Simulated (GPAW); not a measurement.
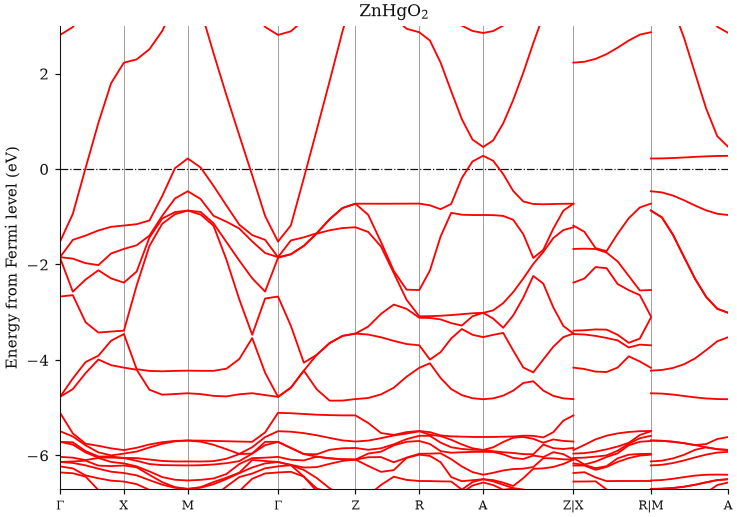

Band structure. Energies are counted from the Fermi level.

Which Bravais lattice do the labels of the path belong to?

A primitive tetragonal lattice: the path Γ–X–M–Γ–Z–R–A–Z|X–R|M–A runs through the special points of its Brillouin zone.

Calculation on ZnHgO2, space group P4/mmm (No. 123), 4 atoms in the cell; a = 4.009 Å, c = 3.305 Å (tetragonal axes).

Computed with GPAW: r2SCAN, GPAW PAW data sets (gpaw-data 1.2.1), no spin polarisation, no spin-orbit coupling, 5×5×6 k mesh, 800 eV cutoff, Fermi-Dirac smearing of 0.05 eV.

Metal, semiconductor or insulator?

A metal: 2 bands cross the Fermi level along this path.

Which levels at R lie nearest to the Fermi level?

At R the nearest levels lie 0.72 eV below and 2.87 eV above the Fermi level.

On which lines of the path do bands cross the Fermi level?

Bands cross the Fermi level on Γ–X, X–M, M–Γ, Γ–Z, R–A and A–Z, and not on Z–R, X–R and M–A.

The PAW data sets were made with another functional. Spin-orbit coupling is left out, which matters for Hg. The k mesh is thin for a metal, so its Fermi level is uncertain. The cell is at −5 GPa in this functional. The cell was built by a generator and needn't be a form met in nature. Bands are joined in order of energy, so crossings between the computed points show as kinks or gaps.

Timing: the r2SCAN band structure behind this (4 atoms in its input) took 5.6 min (wall time) on one thread of Arm Neoverse V1. The host was shared with other jobs.
